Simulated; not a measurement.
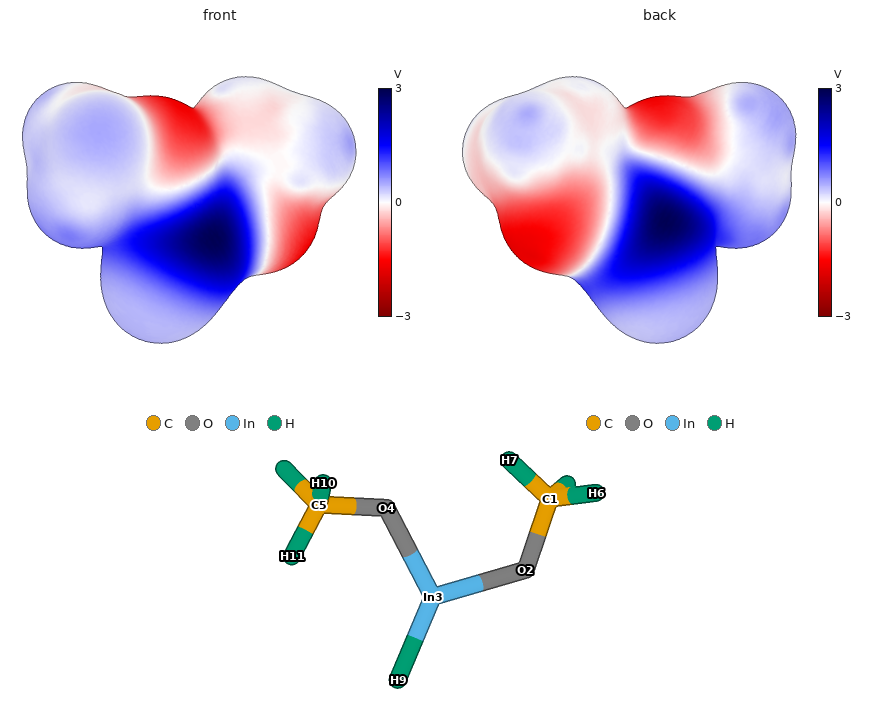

Figure 1: C$_{2}$H$_{7}$InO$_{2}$. The molecular electrostatic potential painted on the density surface at 0.002 e/bohr³, seen from the front and from behind; the colour scale runs from red (negative) to blue (positive). The bare structure is drawn below in the same view.

Geometry: PBE0-D4/def2-TZVP; core potentials replace the inner electrons of In.

Theory: RKS PBE0-D4/def2-TZVPP.

The calculation's input:

```
crystal:
  periodic: [false, false, false]
  atoms:
    - {symbol: C, position_ang: [-1.344536, 0.989419, 1.803132]}
    - {symbol: O, position_ang: [-0.446782, 1.811680, 1.096627]}
    - {symbol: In, position_ang: [0.686138, 1.116404, -0.352470]}
    - {symbol: O, position_ang: [0.246668, -0.804475, -0.555431]}
    - {symbol: C, position_ang: [0.839578, -1.660599, -1.490908]}
    - {symbol: H, position_ang: [-1.018452, 0.883061, 2.845151]}
    - {symbol: H, position_ang: [-1.444311, -0.016155, 1.378283]}
    - {symbol: H, position_ang: [-2.337321, 1.454819, 1.809615]}
    - {symbol: H, position_ang: [1.814225, 1.981339, -1.268561]}
    - {symbol: H, position_ang: [1.362696, -2.479338, -0.980526]}
    - {symbol: H, position_ang: [1.570308, -1.168260, -2.150118]}
    - {symbol: H, position_ang: [0.071800, -2.107906, -2.134794]}
basis:
  gaussian: {orbitals: def2-TZVPP}
hamiltonian: {xc: pbe0, dispersion: d4}
output: {orbitals: {seedname: orbitals}}
```

Command:

```sh
dft run in.yaml --threads 4 --pin off --events-out ev --progress --plain --max-ram 10444MiB
```

Where is the surface potential most negative and most positive?

Answer. The most negative region (about −1.6 V) lies over O2, the most positive (about +2.9 V) over In3. O2 is a likely acceptor of a hydrogen bond.

Time and hardware: a run of the PBE0-D4/def2-TZVPP single point behind this (12 atoms in its input) took 3.5 s (wall time) on 4 threads of Arm Neoverse V1. The host was shared with other jobs. The program was a development build.
